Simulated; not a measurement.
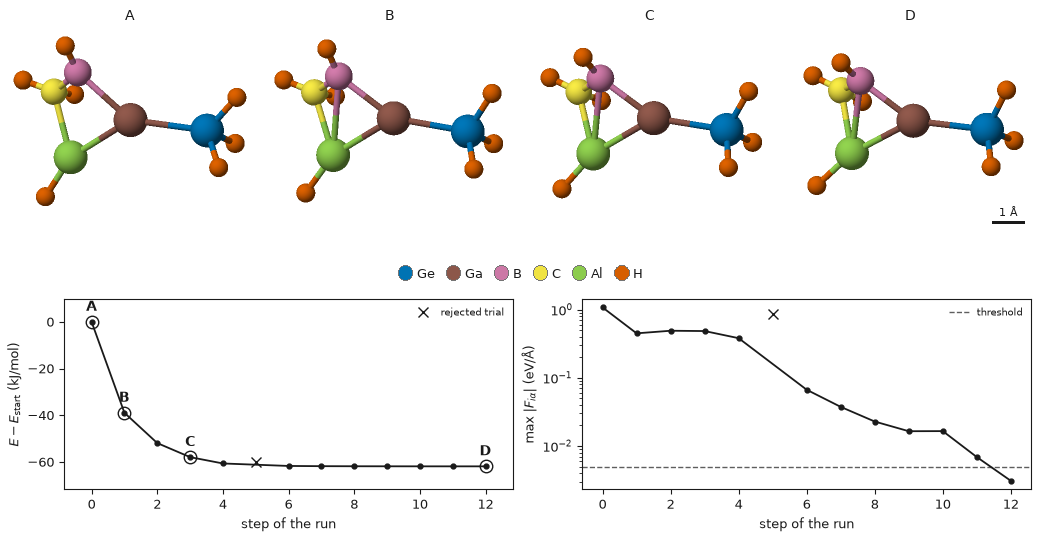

Frames of a relaxation of CH₇AlBGaGe, marked on the history of the run. Style: ball-and-stick. Shown at a tilt.

The start comes from GFN2-xTB.

Level of theory: RKS PBE0-D4/def2-TZVP.

Input
```yaml
crystal:
  periodic: [false, false, false]
  atoms:
    - {symbol: Ge, position_ang: [-3.040930, -0.146860, -0.067080]}
    - {symbol: Ga, position_ang: [-0.477400, 0.108180, 0.147660]}
    - {symbol: B, position_ang: [1.347840, -0.701450, 1.188510]}
    - {symbol: C, position_ang: [2.410120, -0.299950, 0.196760]}
    - {symbol: Al, position_ang: [1.537670, 1.357900, -0.829390]}
    - {symbol: H, position_ang: [-3.975550, 1.060400, 0.049660]}
    - {symbol: H, position_ang: [-3.374230, -0.501610, -1.526450]}
    - {symbol: H, position_ang: [-3.945000, -1.185160, 0.598280]}
    - {symbol: H, position_ang: [1.533170, -1.054190, 2.289900]}
    - {symbol: H, position_ang: [2.220360, -0.757590, -0.805470]}
    - {symbol: H, position_ang: [3.472720, -0.390460, 0.409060]}
    - {symbol: H, position_ang: [2.291230, 2.510790, -1.651430]}
basis:
  gaussian: {orbitals: def2-TZVP}
hamiltonian: {xc: pbe0, dispersion: d4}
relax: {f_tol: 0.005, max_steps: 150}
```

Launched with:
```bash
dft run in.yaml --threads 2 --pin off --events-out ev --progress --plain --max-ram 22528MiB --backend cuda --devices 0, --max-vram 18GiB
```

Question: What happens along the run?

Answer: The largest move after the best rigid fit is that of H9, 0.58 Å. By element the largest moves are H 0.58 Å, B 0.29 Å, C 0.26 Å, Al 0.21 Å, Ge 0.14 Å, Ga 0.13 Å. Among the contacts that change: B3–Al5 2.889 → 2.491 Å, Ge1–Ga2 2.585 → 2.428 Å, Ga2–B3 2.252 → 2.106 Å, C4–Al5 2.136 → 2.042 Å. Among the angles between lasting bonds that change: B3–C4–Al5 103.6° → 88.2°, Ga2–Ge1–H8 128.1° → 113.7°, Ga2–Ge1–H6 121.4° → 109.8°. Among other motions, torsion angles change about Ga2–Al5 by about 20°, Ga2–B3 by about 20°. The energy falls by 61.9 kJ/mol in 11 accepted moves (12 points after the start). The largest force component goes from 1.1 to 0.0031 eV/Å. The line search rejected the trial step at point 5 of the run, counted from 0. The run took about 21 s of wall time on a shared GPU. From step 0 to 1: H8 moves most (0.20 Å), energy −39.0 kJ/mol. From step 1 to 3: H9 moves most (0.34 Å), energy −19.0 kJ/mol. From step 3 to 12: H12 moves most (0.22 Å), energy −3.95 kJ/mol.

Hardware: one NVIDIA H100 GPU, with 2 threads of AMD EPYC 7R13. The host and GPU were shared, and the program was a development build.
